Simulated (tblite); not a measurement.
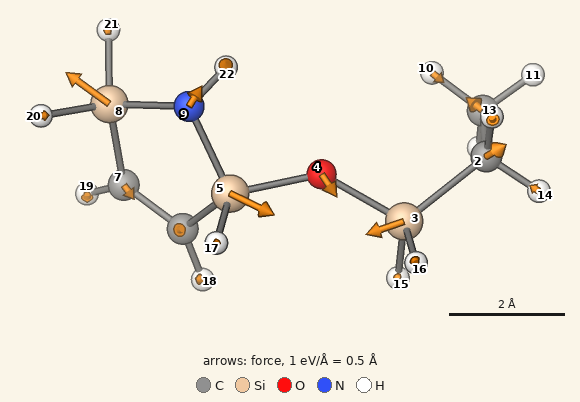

Starting geometry of C$_{4}$H$_{13}$NOSi$_{3}$ with the computed forces as orange arrows. The picture is a ball-and-stick view, seen at a tilt.

The calculation used GFN2-xTB geometry optimisation, gas phase (tblite). 

What follows when this structure is relaxed?

Answer. It isn't relaxed: the largest force vector, on a Si atom, is 1.93 eV/Å. The final displacements have little in common with the starting forces (cosine between the two patterns 0.06). After 242 geometry steps the energy has fallen by 14.0 kcal/mol. The largest moves after the best rigid fit, 1.89 Å, are those of H atoms. Largest moves by element: H 1.89 Å, C 1.34 Å, O 1.24 Å, Si 1.22 Å, N 0.64 Å. Among the contacts that change: O–Si 1.667 → 1.623 Å, C–Si 1.866 → 1.903 Å, C–Si 1.853 → 1.882 Å, N–Si 1.708 → 1.733 Å. Bond angles that change, for instance: Si–N–H 106.1° → 121.3°, Si–O–Si 138.2° → 153.4°, Si–N–H 106.8° → 121.2°. Among other motions, torsion angles change about O–Si by about 125°, O–Si by about 125°.

Run time: the GFN2-xTB geometry optimisation behind this (22 atoms in its input) took 5 s of wall time on one thread of Arm Neoverse N1, with a peak memory of 0.19 GiB. The host was shared with other jobs.
